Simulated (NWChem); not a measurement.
**Single-point calculation of SiH4 (part 1 of 2)**

The run: single-point calculation of SiH4. Method and program: B97-D/def2-SVPD, RKS, dispersion own D2 (NWChem 7.3.0).

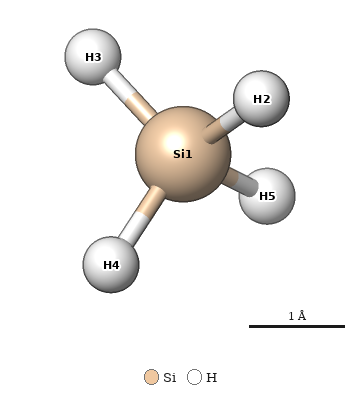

**Figure 1.** The structure (ball-and-stick view, seen at a tilt; atoms are numbered from 1 in the order of the input). Bond lengths as drawn: H–Si 1.48 Å.

## Input
```
start struct
memory stack 880 mb heap 220 mb global 1100 mb

geometry noautosym nocenter noautoz
Si   -0.745060   -5.279880    2.282220
H    -0.320860   -4.128780    1.446120
H    -2.204050   -5.191270    2.542110
H    -0.010050   -5.252410    3.571760
H    -0.445540   -6.546810    1.568550
bqC     -0.720940     0.532710    -0.278960
bqAl     0.848360    -0.496990     0.204140
bqCl     0.686960    -1.998390     1.670440
bqH     -0.547540     1.600010    -0.105860
bqH     -1.607140     0.235410     0.284240
bqH     -0.940840     0.423510    -1.345960
bqH      2.281160    -0.296290    -0.428060
end

basis spherical bse
Si library def2-SVPD
H library def2-SVPD
bqC library C def2-SVPD
bqAl library Al def2-SVPD
bqCl library Cl def2-SVPD
bqH library H def2-SVPD
end

dft
xc becke97-d
grid fine
convergence energy 1e-08
maxiter 100
mulliken
noprint "final vectors analysis"
end

task dft energy
```

Run on 1 thread of AMD EPYC (Zen 4), 16 GiB of memory available, shared host.

Launched with:
```bash
nwchem struct.nw > struct.out
```

## Output
```
Northwest Computational Chemistry Package (NWChem) 7.3.0
             --------------------------------------------------------

           Job information
           ---------------

    nwchem branch   = 7.3.0
    use scalapack   = T
    input           = struct.nw
    prefix          = struct.
    data base       = ./struct.db
    status          = startup
    nproc           =        1

           Memory information
           ------------------

    heap     =     28835840 doubles =      220.0 Mbytes
    stack    =    115343357 doubles =      880.0 Mbytes
    global   =    144179200 doubles =     1100.0 Mbytes (distinct from heap & stack)
    total    =    288358397 doubles =     2200.0 Mbytes
    verify   = yes
    hardfail = no

           Directory information
           ---------------------

  0 permanent = .
  0 scratch   = .

                                NWChem Input Module
                                -------------------

 Scaling coordinates for geometry "geometry" by  1.889725989
 (inverse scale =  0.529177249)

                             Geometry "geometry" -> ""
                             -------------------------

 Output coordinates in angstroms (scale by  1.889725989 to convert to a.u.)

  No.       Tag          Charge          X              Y              Z
 ---- ---------------- ---------- -------------- -------------- --------------
    1 Si                  14.0000    -0.74506000    -5.27988000     2.28222000
    2 H                    1.0000    -0.32086000    -4.12878000     1.44612000
    3 H                    1.0000    -2.20405000    -5.19127000     2.54211000
    4 H                    1.0000    -0.01005000    -5.25241000     3.57176000
    5 H                    1.0000    -0.44554000    -6.54681000     1.56855000
    6 bqC                  0.0000    -0.72094000     0.53271000    -0.27896000
    7 bqAl                 0.0000     0.84836000    -0.49699000     0.20414000
    8 bqCl                 0.0000     0.68696000    -1.99839000     1.67044000
    9 bqH                  0.0000    -0.54754000     1.60001000    -0.10586000
   10 bqH                  0.0000    -1.60714000     0.23541000     0.28424000
   11 bqH                  0.0000    -0.94084000     0.42351000    -1.34596000
   12 bqH                  0.0000     2.28116000    -0.29629000    -0.42806000

      Atomic Mass
      -----------

      Si                27.976930
      H                  1.007825

 Effective nuclear repulsion energy (a.u.)      21.2705494321

            Nuclear Dipole moment (a.u.)
            ----------------------------
        X                 Y               Z
 ---------------- ---------------- ----------------
   -25.3437577397  -179.5950037150    77.6292255150

            XYZ format geometry
            -------------------
    12
 geometry
 Si                   -0.74506000    -5.27988000     2.28222000
 H                    -0.32086000    -4.12878000     1.44612000
 H                    -2.20405000    -5.19127000     2.54211000
 H                    -0.01005000    -5.25241000     3.57176000
 H                    -0.44554000    -6.54681000     1.56855000
 bqC                  -0.72094000     0.53271000    -0.27896000
 bqAl                  0.84836000    -0.49699000     0.20414000
 bqCl                  0.68696000    -1.99839000     1.67044000
 bqH                  -0.54754000     1.60001000    -0.10586000
 bqH                  -1.60714000     0.23541000     0.28424000
 bqH                  -0.94084000     0.42351000    -1.34596000
 bqH                   2.28116000    -0.29629000    -0.42806000

 ==============================================================================
                                internuclear distances
 ------------------------------------------------------------------------------
       center one      |      center two      | atomic units |  angstroms
 ------------------------------------------------------------------------------
    2 H                |   1 Si               |     2.80549  |     1.48460
    3 H                |   1 Si               |     2.80549  |     1.48460
    4 H                |   1 Si               |     2.80540  |     1.48456
    5 H                |   1 Si               |     2.80556  |     1.48464
    7 bqAl             |   6 bqC              |     3.66255  |     1.93814
    8 bqCl             |   2 H                |     4.47374  |     2.36740
    8 bqCl             |   6 bqC              |     6.59750  |     3.49125
    8 bqCl             |   7 bqAl             |     3.97754  |     2.10482
    9 bqH              |   6 bqC              |     2.06937  |     1.09506
    9 bqH              |   7 bqAl             |     4.79635  |     2.53812
    9 bqH              |   8 bqCl             |     7.93408  |     4.19854
   10 bqH              |   6 bqC              |     2.06225  |     1.09130
   10 bqH              |   7 bqAl             |     4.84460  |     2.56365
   10 bqH              |   8 bqCl             |     6.59358  |     3.48917
   10 bqH              |   9 bqH              |     3.34704  |     1.77118
   11 bqH              |   6 bqC              |     2.06903  |     1.09488
   11 bqH              |   7 bqAl             |     4.79982  |     2.53995
   11 bqH              |   8 bqCl             |     7.93100  |     4.19690
   11 bqH              |   9 bqH              |     3.31467  |     1.75405
   11 bqH              |  10 bqH              |     3.34694  |     1.77113
   12 bqH              |   6 bqC              |     5.89221  |     3.11802
   12 bqH              |   7 bqAl             |     2.98366  |     1.57888
   12 bqH              |   8 bqCl             |     5.92854  |     3.13725
   12 bqH              |   9 bqH              |     6.46422  |     3.42072
   12 bqH              |  10 bqH              |     7.53737  |     3.98860
   12 bqH              |  11 bqH              |     6.47543  |     3.42665
 ------------------------------------------------------------------------------
                         number of included internuclear distances:         26
 ==============================================================================

 ==============================================================================
                                 internuclear angles
 ------------------------------------------------------------------------------
        center 1       |       center 2       |       center 3       |  degrees
 ------------------------------------------------------------------------------
    2 H                |   1 Si               |   3 H                |   109.46
    2 H                |   1 Si               |   4 H                |   109.47
    2 H                |   1 Si               |   5 H                |   109.47
    3 H                |   1 Si               |   4 H                |   109.48
    3 H                |   1 Si               |   5 H                |   109.47
    4 H                |   1 Si               |   5 H                |   109.48
    1 Si               |   2 H                |   8 bqCl             |   140.00
    6 bqC              |   7 bqAl             |   8 bqCl             |   119.38
    7 bqAl             |   6 bqC              |   9 bqH              |   110.50
    7 bqAl             |   6 bqC              |  10 bqH              |   112.59
    7 bqAl             |   6 bqC              |  11 bqH              |   110.64
    6 bqC              |   7 bqAl             |  12 bqH              |   124.57
    8 bqCl             |   6 bqC              |   9 bqH              |   123.68
    6 bqC              |  10 bqH              |   8 bqCl             |    81.11
    8 bqCl             |   6 bqC              |  11 bqH              |   123.56
    6 bqC              |  12 bqH              |   8 bqCl             |    67.85
    9 bqH              |   6 bqC              |  10 bqH              |   108.21
    9 bqH              |   6 bqC              |  11 bqH              |   106.44
    9 bqH              |   6 bqC              |  12 bqH              |    96.56
   10 bqH              |   6 bqC              |  11 bqH              |   108.22
   10 bqH              |   6 bqC              |  12 bqH              |   137.23
   11 bqH              |   6 bqC              |  12 bqH              |    96.91
    6 bqC              |   7 bqAl             |   8 bqCl             |   119.38
    7 bqAl             |   6 bqC              |   9 bqH              |   110.50
    7 bqAl             |   6 bqC              |  10 bqH              |   112.59
    7 bqAl             |   6 bqC              |  11 bqH              |   110.64
    6 bqC              |   7 bqAl             |  12 bqH              |   124.57
    8 bqCl             |   7 bqAl             |   9 bqH              |   129.22
    8 bqCl             |   7 bqAl             |  10 bqH              |    96.23
    8 bqCl             |   7 bqAl             |  11 bqH              |   129.02
    8 bqCl             |   7 bqAl             |  12 bqH              |   116.05
    7 bqAl             |   9 bqH              |  10 bqH              |    70.46
    7 bqAl             |   9 bqH              |  11 bqH              |    69.85
    9 bqH              |   7 bqAl             |  12 bqH              |   110.19
    7 bqAl             |  11 bqH              |  10 bqH              |    70.41
   10 bqH              |   7 bqAl             |  12 bqH              |   147.71
   11 bqH              |   7 bqAl             |  12 bqH              |   110.41
    2 H                |   8 bqCl             |   6 bqC              |   115.33
    2 H                |   8 bqCl             |   7 bqAl             |   127.48
    2 H                |   8 bqCl             |   9 bqH              |   127.30
    2 H                |   8 bqCl             |  10 bqH              |   104.99
    2 H                |   8 bqCl             |  11 bqH              |   106.62
    2 H                |   8 bqCl             |  12 bqH              |   129.88
    8 bqCl             |   7 bqAl             |   6 bqC              |   119.38
    8 bqCl             |   6 bqC              |   9 bqH              |   123.68
    8 bqCl             |  10 bqH              |   6 bqC              |    81.11
    8 bqCl             |   6 bqC              |  11 bqH              |   123.56
    8 bqCl             |  12 bqH              |   6 bqC              |    67.85
    8 bqCl             |   7 bqAl             |   9 bqH              |   129.22
    8 bqCl             |   7 bqAl             |  10 bqH              |    96.23
    8 bqCl             |   7 bqAl             |  11 bqH              |   129.02
    8 bqCl             |   7 bqAl             |  12 bqH              |   116.05
    8 bqCl             |  10 bqH              |   9 bqH              |   100.80
    8 bqCl             |  11 bqH              |   9 bqH              |    77.99
    8 bqCl             |  12 bqH              |   9 bqH              |    79.49
    8 bqCl             |  10 bqH              |  11 bqH              |   100.74
   10 bqH              |   8 bqCl             |  12 bqH              |    73.80
    8 bqCl             |  12 bqH              |  11 bqH              |    79.36
    9 bqH              |   6 bqC              |   7 bqAl             |   110.50
    9 bqH              |   6 bqC              |   8 bqCl             |   123.68
    9 bqH              |   6 bqC              |  10 bqH              |   108.21
    9 bqH              |   6 bqC              |  11 bqH              |   106.44
    9 bqH              |   6 bqC              |  12 bqH              |    96.56
    9 bqH              |   7 bqAl             |   8 bqCl             |   129.22
    7 bqAl             |   9 bqH              |  10 bqH              |    70.46
    7 bqAl             |   9 bqH              |  11 bqH              |    69.85
    9 bqH              |   7 bqAl             |  12 bqH              |   110.19
    9 bqH              |  10 bqH              |   8 bqCl             |   100.80
    9 bqH              |  11 bqH              |   8 bqCl             |    77.99
    9 bqH              |  12 bqH              |   8 bqCl             |    79.49
    9 bqH              |  11 bqH              |  10 bqH              |    60.32
   10 bqH              |   9 bqH              |  12 bqH              |    95.07
   11 bqH              |   9 bqH              |  12 bqH              |    75.34
   10 bqH              |   6 bqC              |   7 bqAl             |   112.59
    6 bqC              |  10 bqH              |   8 bqCl             |    81.11
   10 bqH              |   6 bqC              |   9 bqH              |   108.21
   10 bqH              |   6 bqC              |  11 bqH              |   108.22
   10 bqH              |   6 bqC              |  12 bqH              |   137.23
   10 bqH              |   7 bqAl             |   8 bqCl             |    96.23
   10 bqH              |   9 bqH              |   7 bqAl             |    70.46
   10 bqH              |  11 bqH              |   7 bqAl             |    70.41
   10 bqH              |   7 bqAl             |  12 bqH              |   147.71
    8 bqCl             |  10 bqH              |   9 bqH              |   100.80
    8 bqCl             |  10 bqH              |  11 bqH              |   100.74
   10 bqH              |   8 bqCl             |  12 bqH              |    73.80
```

Timing: the NWChem run behind this (5 atoms in its input) took 25 s of wall time on one thread of AMD EPYC 9R14 (Zen 4). The machine was shared, so the time is rough.
